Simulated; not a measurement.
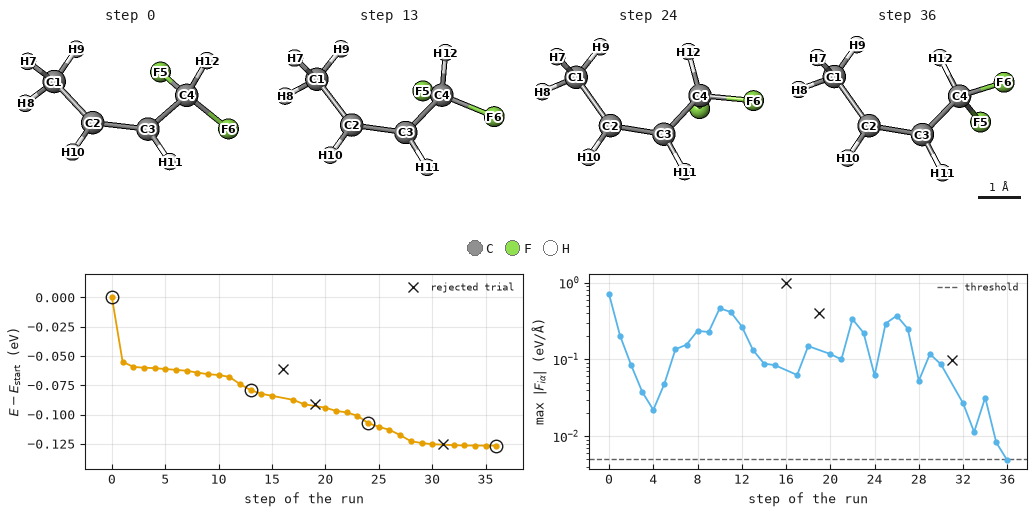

Frames of a relaxation of C$_{4}$H$_{6}$F$_{2}$, marked on the history of the run. The picture is a ball-and-stick view, seen from a free direction.

The start comes from PBE-D4/def2-SVP.

Level of theory: RKS PBE0-D4/def2-TZVP. (force threshold 0.005 eV/Å; at most 150 steps)

**Describe the path.**

Over 33 accepted moves (36 points after the start) the energy falls by 0.127 eV. The largest force component goes from 0.71 to 0.0048 eV/Å. The line search rejected the trial steps at points 16, 19, 31 of the run, counted from 0. F6 moves most after the best rigid fit: 1.61 Å. Largest moves by element: F 1.61 Å, H 1.45 Å, C 0.25 Å. Some distances before and after: C4–H12 1.118 → 1.092 Å, C2–C3 1.349 → 1.328 Å, C3–C4 1.502 → 1.483 Å, C1–H7 1.110 → 1.094 Å. Among the angles between lasting bonds that change: C3–C4–F5 112.6° → 110.0°, C2–C3–C4 128.2° → 125.8°, C3–C4–H12 112.7° → 114.8°. Among other motions, groups turn about C3–C4 by about 95°. From step 0 to 13: H12 moves most (0.56 Å), energy −0.079 eV. From step 13 to 24: F5 moves most (0.60 Å), energy −0.028 eV. From step 24 to 36: F5 moves most (0.59 Å), energy −0.019 eV.

```json
{"step": "0", "E − E(0), eV": "0.0000", "largest force component, eV/Å": "0.7066", "note": ""}
{"step": "1", "E − E(0), eV": "-0.0549", "largest force component, eV/Å": "0.2024", "note": ""}
{"step": "2", "E − E(0), eV": "-0.0593", "largest force component, eV/Å": "0.0841", "note": ""}
{"step": "3", "E − E(0), eV": "-0.0600", "largest force component, eV/Å": "0.0378", "note": ""}
{"step": "4", "E − E(0), eV": "-0.0604", "largest force component, eV/Å": "0.0220", "note": ""}
{"step": "5", "E − E(0), eV": "-0.0611", "largest force component, eV/Å": "0.0482", "note": ""}
{"step": "6", "E − E(0), eV": "-0.0618", "largest force component, eV/Å": "0.1358", "note": ""}
{"step": "7", "E − E(0), eV": "-0.0626", "largest force component, eV/Å": "0.1557", "note": ""}
{"step": "8", "E − E(0), eV": "-0.0642", "largest force component, eV/Å": "0.2366", "note": ""}
{"step": "9", "E − E(0), eV": "-0.0655", "largest force component, eV/Å": "0.2272", "note": ""}
{"step": "10", "E − E(0), eV": "-0.0662", "largest force component, eV/Å": "0.4644", "note": ""}
{"step": "11", "E − E(0), eV": "-0.0678", "largest force component, eV/Å": "0.4148", "note": ""}
{"step": "13", "E − E(0), eV": "-0.0792", "largest force component, eV/Å": "0.1335", "note": ""}
{"step": "14", "E − E(0), eV": "-0.0822", "largest force component, eV/Å": "0.0884", "note": ""}
{"step": "15", "E − E(0), eV": "-0.0840", "largest force component, eV/Å": "0.0842", "note": ""}
{"step": "17", "E − E(0), eV": "-0.0875", "largest force component, eV/Å": "0.0628", "note": ""}
{"step": "18", "E − E(0), eV": "-0.0912", "largest force component, eV/Å": "0.1493", "note": ""}
{"step": "20", "E − E(0), eV": "-0.0941", "largest force component, eV/Å": "0.1177", "note": ""}
{"step": "21", "E − E(0), eV": "-0.0969", "largest force component, eV/Å": "0.1001", "note": ""}
{"step": "22", "E − E(0), eV": "-0.0981", "largest force component, eV/Å": "0.3350", "note": ""}
{"step": "24", "E − E(0), eV": "-0.1072", "largest force component, eV/Å": "0.0621", "note": ""}
{"step": "25", "E − E(0), eV": "-0.1104", "largest force component, eV/Å": "0.2937", "note": ""}
{"step": "26", "E − E(0), eV": "-0.1131", "largest force component, eV/Å": "0.3714", "note": ""}
{"step": "28", "E − E(0), eV": "-0.1228", "largest force component, eV/Å": "0.0528", "note": ""}
{"step": "29", "E − E(0), eV": "-0.1243", "largest force component, eV/Å": "0.1178", "note": ""}
{"step": "31", "E − E(0), eV": "-0.1253", "largest force component, eV/Å": "0.0983", "note": "rejected"}
{"step": "32", "E − E(0), eV": "-0.1261", "largest force component, eV/Å": "0.0269", "note": ""}
{"step": "33", "E − E(0), eV": "-0.1264", "largest force component, eV/Å": "0.0113", "note": ""}
{"step": "35", "E − E(0), eV": "-0.1265", "largest force component, eV/Å": "0.0083", "note": ""}
{"step": "36", "E − E(0), eV": "-0.1265", "largest force component, eV/Å": "0.0048", "note": ""}
```

A run of the PBE0-D4/def2-TZVP relaxation behind this (12 atoms in its input) took 2 min (wall time) on 4 threads of Intel Xeon Platinum 8259CL. Launch command: `dft run in.yaml --threads 4 --pin off --events-out ev --progress --plain --max-ram 10444MiB`. The host was shared with other jobs. The program was a development build.
